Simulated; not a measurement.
# Kr: atomic calculation

Atomic krypton (Kr) in the configuration [Ar] 3d10 4s2 4p6. Computed at this level: scalar-relativistic Kohn-Sham, LDA (Slater exchange, VWN5 correlation), spin-unpolarised, spherical densities, finite nucleus (the in-house radial solver).

**Input file**
```
Z 36
configuration [Kr] 5s0 4d0 5p0 4f0
relativity scalar-relativistic
functional lda,vwn5
spin unpolarised
nucleus finite rms 4.1884 fm
c 137.035999084
```

Energies in input and log are in hartree, lengths in bohr (the nuclear radius in fm).

**Output**
```
1s      1   2.0000        -519.46741924
2s      1   2.0000         -68.42079391
2p      1   6.0000         -60.55375831
3s      1   2.0000          -9.66738881
3p      1   6.0000          -7.16284624
3d      1  10.0000          -3.00278533
4s      1   2.0000          -0.85357390
4p      1   6.0000          -0.34517107
5s      1   0.0000          -0.01520763
4d      1   0.0000           0.00019524
5p      1   0.0000           0.00011864
4f      1   0.0000           0.00028701
Etot -2786.8339226106414
Ekin 2849.5609056196854
Encl -6725.221738390766
Eh 1181.8414570287475
Exc -93.014546868308
err 5.489496816338147e-09
it 14
```

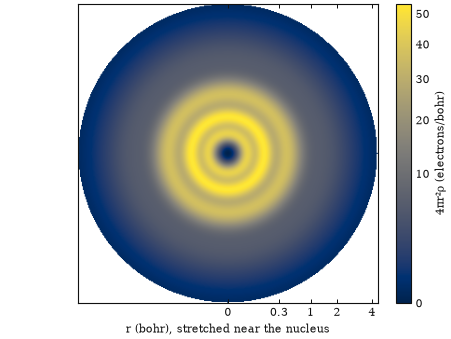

Fig. 1: The radial density 4πr²ρ as a disc about the nucleus, with the radius drawn as r to the power 0.4. There are 3 maxima, at r = 0.0292, 0.129 and 0.430 bohr, parted by minima at 0.0601 and 0.275 bohr, inside which lie 2.1 and 11.1 electrons. The configuration has 4 principal shells, so not every shell has a maximum of its own.

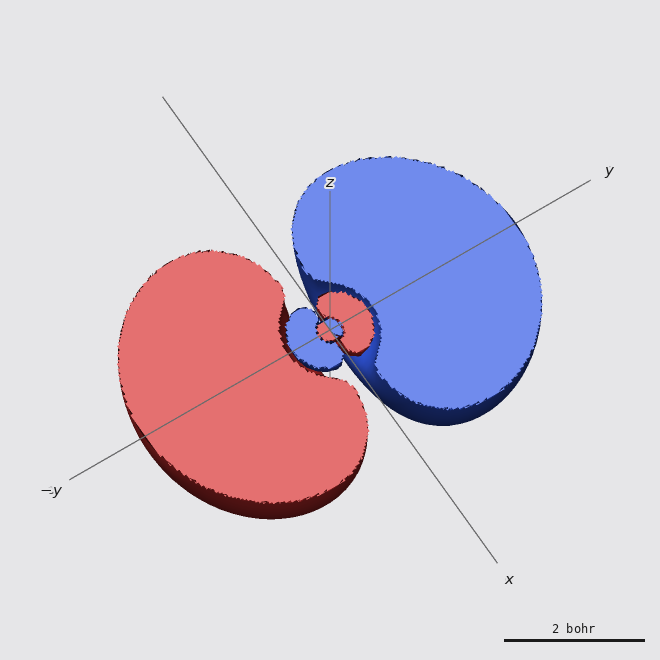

Fig. 2: One occupied orbital is shown. The surface of constant |ψ| that holds about 85 % of the electron is drawn, blue where ψ is positive and red where it is negative, with the half in front of the xy plane cut away and the cut face painted. The radial function comes from the spherical calculation and is multiplied by a real spherical harmonic; the overall sign is chosen so that the largest lobe of P(r) is positive; at the scalar-relativistic level it is the large component. It is 4p(y). It has the nodal plane xz and 2 radial nodes, at r = 0.194 and 0.671 bohr. The outermost maximum of P² lies at 1.55 bohr, ⟨r⟩ = 1.94 bohr, 90 % of the charge lies within 3.01 bohr, and the eigenvalue is −9.39 eV, with 6 electrons in the shell.

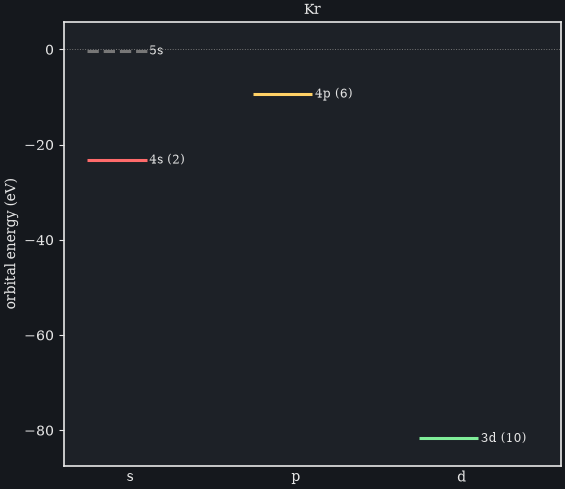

Fig. 3: The outer levels are drawn (occupations in brackets, empty levels dashed). The highest occupied level is 4p at −9.39 eV. From the top down the occupied levels run 4p (−9.39 eV), 4s (−23.2 eV), 3d (−81.7 eV). The lowest empty level drawn is 5s at −0.414 eV.

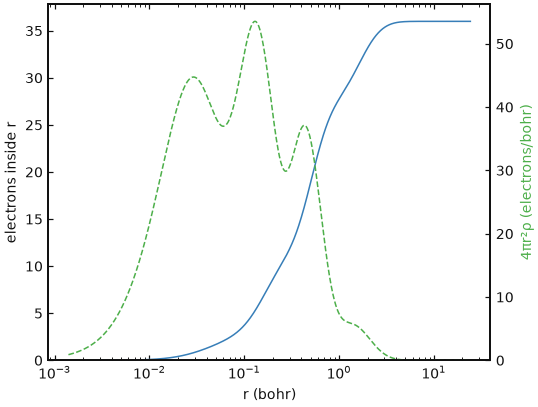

Fig. 4: The number of electrons inside radius r (solid) and the radial density 4πr²ρ (dashed). The count levels off at 36 electrons. Half of them lie within 0.476 bohr, 90 % within 1.81 bohr and 99 % within 3.38 bohr. The radial density has minima at 0.0601 and 0.275 bohr, where the count stands at 2.1 and 11.1; these part the shells that the density resolves.

**Key numbers**

- outcome: converged
- total energy: −2786.8339 hartree
- kinetic energy: 2849.5609 hartree
- electron–nucleus energy: −6725.2217 hartree
- Hartree energy: 1181.8415 hartree
- exchange–correlation energy: −93.014547 hartree
- radius at density 0.001 e/bohr³: 4.04 bohr
- SCF iterations: 14
- hardware: 1 CPU thread, shared host
- wall time: 0.9 s
